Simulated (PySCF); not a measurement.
H8O3Si3

Input file:

```
{"job": {"kind": "nmr", "xc": "PBE0", "basis": "pcSseg-1"}, "charge": 0, "multiplicity": 1}
O     -3.304611     0.851422    -0.145550
Si    -1.702130     1.036865    -0.284599
O     -1.018426    -0.437511    -0.286437
Si     0.319622    -1.328487    -0.142014
O      1.613893    -0.393284     0.107804
Si     2.317023     1.007536     0.513477
H     -3.769654     0.155169    -0.602269
H     -1.346775     1.659934    -1.557849
H     -1.342827     1.786775     0.906764
H      0.535968    -1.988341    -1.420744
H      0.141313    -2.168801     1.032585
H      2.282796     1.117812     1.971753
H      3.677074     0.865118    -0.000761
H      1.596057     2.115346    -0.114327
```

Run with:

```sh
OMP_NUM_THREADS=1 python probes_run.py task.json out
```

Geometry: GFN2-xTB.

These are results of PBE0/pcSseg-1, SCF density, gas phase, non-relativistic in PySCF, not measurements.

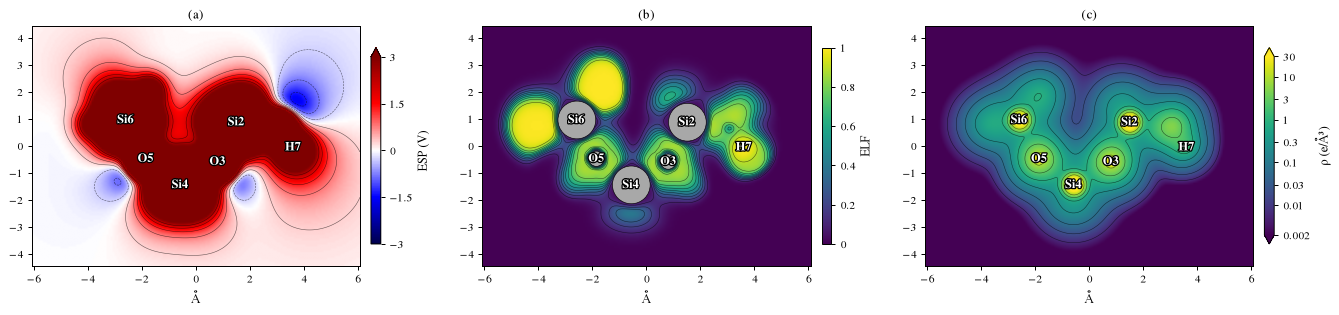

Figure 1. (a) electrostatic potential; (b) electron localisation function; (c) electron density on the plane of atoms Si2, O3 and Si4. Grey discs cover the atomic cores in the ELF map.

Question: Interpret the plot.

Answer: The plane passes through Si, O and H nuclei.
Si–O (1.61 Å): ρ at the midpoint is about 1.2 e/Å³; the ELF peaks at about 0.85 between the atoms, as expected for a polar covalent bond.
The ELF also peaks beside O3, O5 and O1, away from the bonds: lone-pair regions.
In this plane, outside the dense part of the molecule, the potential is most negative (−1.6 V) near O1, which lies off the plane.

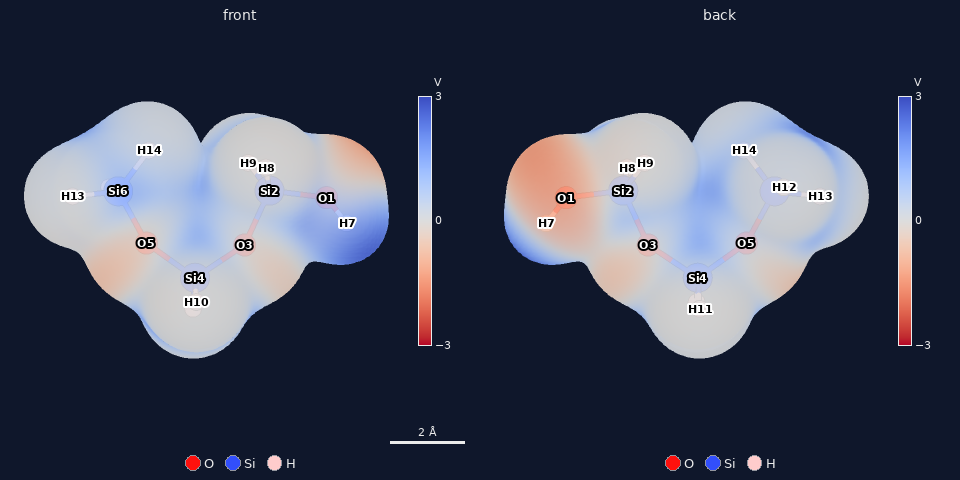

Figure 2. The electrostatic potential painted on the density surface at 0.002 e/bohr³, seen from the front and from behind; the colour scale runs from red (negative) to blue (positive).

Question: Where is the surface potential most negative and most positive?

Answer: The most negative region (about −1.4 V) lies over O1, the most positive (about +2.5 V) over H7. O1 is a likely acceptor of a hydrogen bond.

Cost: the PBE0/pcSseg-1 NMR shielding run behind this (14 atoms in its input) took 27 s on one thread of Arm Neoverse V2, with a peak memory of 0.77 GiB. The host was shared with other jobs.
